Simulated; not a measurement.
```xyz
8
charge 0, multiplicity 2
C    -0.7363    1.0396   -1.1878
C    -0.0450    0.4863   -0.2340
Si    0.5827   -0.7663    0.9183
H    -1.4758    0.4821   -1.7695
H    -0.6194    2.0897   -1.4617
H     0.3265   -0.3162    2.3098
H     2.0442   -0.9266    0.7104
H    -0.0768   -2.0886    0.7145
```

Work out the structure from the coordinates.

The molecule is C2H5Si. As SMILES it reads `C=[C][SiH3]`. It has no ring. Among its groups: Si–H bond. This geometry has Cs symmetry. It is an open-shell species. Coordination, clear cases only: 1 C trigonal planar; 1 Si tetrahedral.

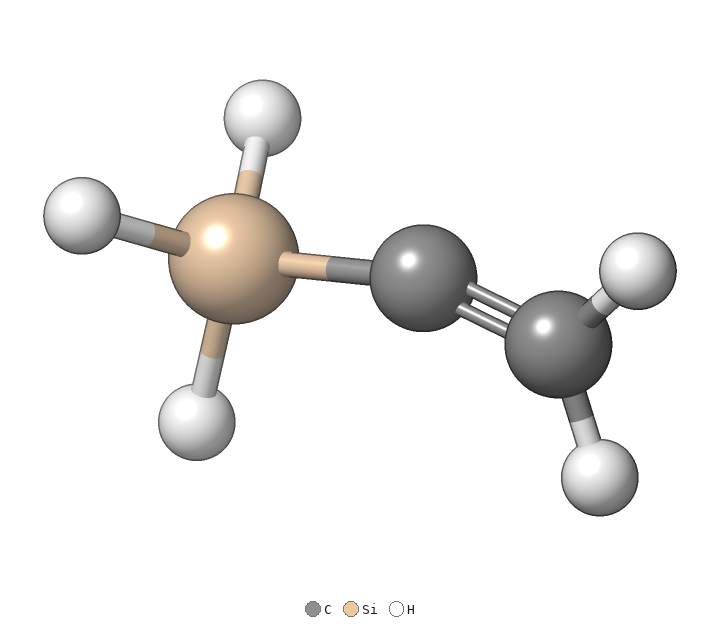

Figure made from data computed with an electronic-structure code.

The CCSD(T)/def2-TZVPP run behind this (8 atoms in its input) needed 77 s on 2 threads of Arm Neoverse V2. The host was shared, so the time is rough. The program was a development build.
